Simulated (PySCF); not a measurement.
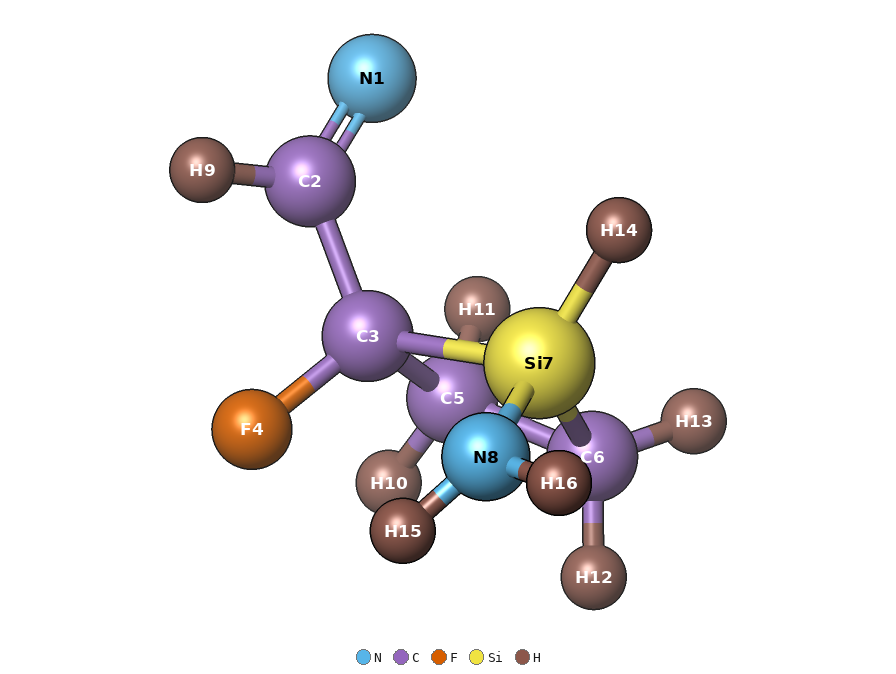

State: neutral, doublet. Computed geometry: GFN2-xTB optimisation. No frequency run is at hand to confirm it as a minimum. Computed with UKS B3LYP, pcH-1 on C F H N Si, non-relativistic (PySCF 2.14.0). Fermi-contact and spin-dipolar terms alone, no spin-orbit part.

Question: Which nucleus has the largest dipolar (anisotropic) hyperfine coupling?

Answer: 14N at N1: principal values −44.9, −35.1, 80.0 MHz.

List the isotropic and dipolar parts for the nuclei with the largest dipolar parts, one of each equivalent set.

```csv
atom,isotope,a_iso (MHz),dipolar part (MHz)
N1,14N,21.8,"−44.9, −35.1, 80.0"
F4,19F,−1.2,"−26.0, −12.8, 38.8"
C3,13C,93.1,"−11.5, −11.1, 22.6"
C2,13C,−68.3,"−16.4, −0.5, 16.9"
H11,1H,−1.0,"−5.2, −3.7, 8.9"
H9,1H,266.5,"−5.6, −2.9, 8.5"
H14,1H,−0.3,"−1.8, −1.6, 3.4"
H10,1H,0.0,"−1.7, −1.2, 3.0"
```

The geometry is semi-empirical. Around Si such bond lengths and angles can be off by a tenth of an ångström or more and by several degrees, and values that hang on the shape move with them.

Run time: the PySCF run behind this (16 atoms in its input) took 88 s of wall time on one thread of Intel Xeon Platinum 8488C, with a peak memory of 1 GiB. The host was shared with other jobs, which can slow a run.
